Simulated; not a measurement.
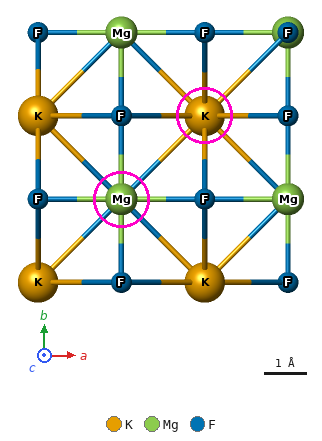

Perfect KMgF₃. The picture is a ball-and-stick view of the atoms within 4.6 Å of one point, seen along the c axis.

These are results of DFT, PBEsol, PAW, plane waves, not measurements. (plane-wave cutoff 420 eV; k-point mesh 1 × 1 × 1; mesh shifted by (0.25, 0.25, 0.25); no spin polarisation) Fermi-Dirac smearing of 0.01 eV. The axes drawn are those of the host's conventional cell.

A potassium atom is replaced by silicon and a magnesium atom is replaced by potassium, the two sites 3.5 Å apart at the ringed places, in charge state 0. The supercell has 40 sites, and the atoms are relaxed at the host's cell.

Q: Predict the relaxed surroundings of the defect.

A: In the host the K atom has 12 F at 2.82 Å; the Si atom ends with 3 F at 1.81 to 1.82 Å. In the host the Mg atom has 6 F at 2.00 Å; the K atom ends with 6 F at 2.23 to 2.43 Å. Of the host's atoms, a fluorine atom moves furthest from its site, by 0.77 Å. The Si atom itself moves about 0.59 Å from where it was put, the exact value depending on how a shift of the host is counted. The K atom itself moves about 0.25 Å from where it was put, the exact value depending on how a shift of the host is counted.

The relaxed defect, seen from the same direction:

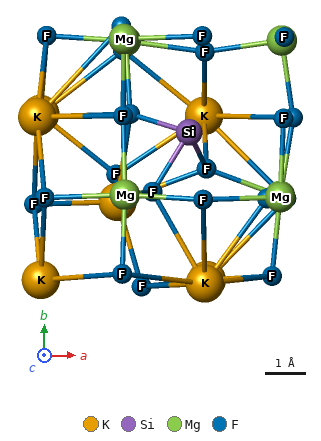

Limits of the set-up: the periodic images lie only 8.0 Å apart, so the values are limited by the cell's size.

Timing: the PBEsol relaxation behind this (40 atoms in its input) took 8.2 s (wall time) on one NVIDIA GB300 GPU, with 8 threads of Arm Neoverse V2. The command was `dft run in.yaml --threads 8 --pin off --max-ram 118750MiB --runs-dir r --events-out ev --progress --plain --backend cuda --devices 0,`. The machine was shared with other jobs. The program was a development build.
